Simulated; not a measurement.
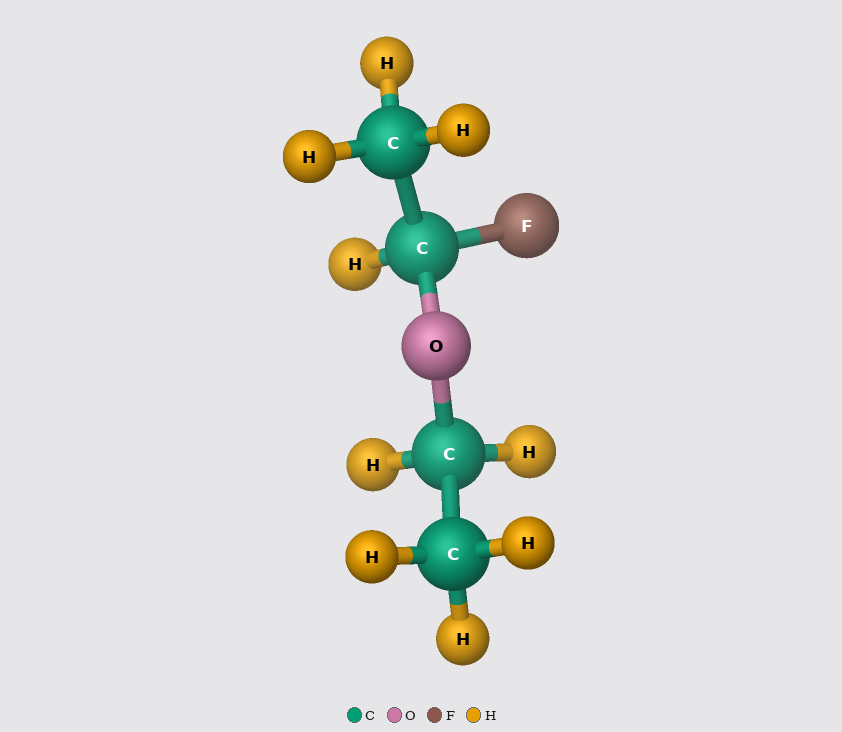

The picture shows the input geometry.

The calculation was set up as follows.

```yaml
crystal:
  periodic: [false, false, false]
  atoms:
    - {symbol: C, position_ang: [0.019530, -0.684937, -2.294517]}
    - {symbol: C, position_ang: [-0.547620, -0.707909, -0.899956]}
    - {symbol: O, position_ang: [0.171656, 0.226377, -0.109728]}
    - {symbol: C, position_ang: [-0.175538, 0.235858, 1.213739]}
    - {symbol: C, position_ang: [0.769821, 1.117399, 1.975023]}
    - {symbol: F, position_ang: [-1.469786, 0.733647, 1.358241]}
    - {symbol: H, position_ang: [1.076968, -0.956054, -2.288276]}
    - {symbol: H, position_ang: [-0.516246, -1.393238, -2.929894]}
    - {symbol: H, position_ang: [-0.077516, 0.310615, -2.731330]}
    - {symbol: H, position_ang: [-0.451505, -1.707751, -0.452989]}
    - {symbol: H, position_ang: [-1.610420, -0.444572, -0.904784]}
    - {symbol: H, position_ang: [-0.219223, -0.788039, 1.615186]}
    - {symbol: H, position_ang: [0.759490, 2.118399, 1.541681]}
    - {symbol: H, position_ang: [1.781811, 0.715014, 1.916611]}
    - {symbol: H, position_ang: [0.466677, 1.174393, 3.020495]}
basis:
  gaussian: {orbitals: "6-31G*"}
hamiltonian: {xc: {name: r2SCAN}, dispersion: rvv10}
md: {timestep: 0.5 fs, n_steps: 50, ensemble: nvt_langevin, temperature: 300, initial_velocities: maxwell_boltzmann, friction: 0.01, seed: 446}
```

It was started with:

```sh
dft run in.yaml --threads 4 --pin off --events-out ev --progress --plain --max-ram 11315MiB
```

Output (its end):

```
mean field -9051.41720762 eV, -332.6334471092 hartree, gradient 1.0e-5 eV, S^2 0.000000; 0 other end points of the search recorded, 0 dependent functions left out
the calculation of the forces begins
reference -9051.41721527 eV, -332.6334473903 hartree; 25, 25 occupied and 83, 83 virtual orbitals, 1331 factors
1331 factors; their error is unknown
mean field -9051.41720762 eV, -332.6334471092 hartree, gradient 1.0e-5 eV, S^2 0.000000; 1 other end points of the search recorded, 0 dependent functions left out
the calculation of the forces begins
reference -9051.41721527 eV, -332.6334473903 hartree; 25, 25 occupied and 83, 83 virtual orbitals, 1331 factors
md step    50: t =    25.00 fs  T =   138.9 K  F+E_penalty+E_count = -9051.41720762 eV  E_kin = 0.269397 eV  (48 SCF iters)
Total energy: -9051.41721527 eV, -332.6334473903 hartree
Atom 0 at    -0.031777    -0.638814    -2.283349 Å, force    -0.747411    -0.941957    -0.906961 eV/Å
Atom 1 at    -0.601851    -0.697385    -0.917574 Å, force     0.914246    -1.146171     1.938188 eV/Å
Atom 2 at     0.229495     0.152373    -0.072693 Å, force     0.275046    -0.093712     0.101587 eV/Å
Atom 3 at    -0.069772     0.190219     1.274453 Å, force    -1.601280     0.282077    -0.259604 eV/Å
Atom 4 at     0.776183     1.220699     1.963584 Å, force     0.570811    -0.341489     0.273224 eV/Å
Atom 5 at    -1.452523     0.644801     1.425201 Å, force     1.023711    -0.274455    -0.113284 eV/Å
Atom 6 at     0.926841    -1.142063    -2.365410 Å, force     0.447390     0.167449     0.106369 eV/Å
Atom 7 at    -0.717274    -1.190127    -2.982630 Å, force     0.386210     0.634903     0.382775 eV/Å
Atom 8 at     0.022786     0.410065    -2.535588 Å, force     0.257316     0.369694    -0.582680 eV/Å
Atom 9 at    -0.613375    -1.757581    -0.491949 Å, force    -0.070709     1.048639    -0.360222 eV/Å
Atom 10 at    -1.584628    -0.285119    -0.889187 Å, force    -1.086121     0.199966     0.068428 eV/Å
Atom 11 at    -0.098946    -0.795650     1.737140 Å, force     0.184536    -0.412492     0.070485 eV/Å
Atom 12 at     0.669653     2.102945     1.370811 Å, force     0.106467     0.940192    -0.421629 eV/Å
Atom 13 at     1.840472     0.977303     2.074091 Å, force    -0.037624    -0.281597    -0.521208 eV/Å
Atom 14 at     0.465004     1.447239     2.977452 Å, force    -0.622587    -0.151046     0.224533 eV/Å
Dipole moment:     0.180571    -0.223175    -0.072834 e Å
```

The calculation finished and met its thresholds.

Cost: the run behind this (15 atoms in its input) took 4.1 min of wall time on 4 threads of Arm Neoverse V1. The host was shared, so the time is rough. The program was a development build.
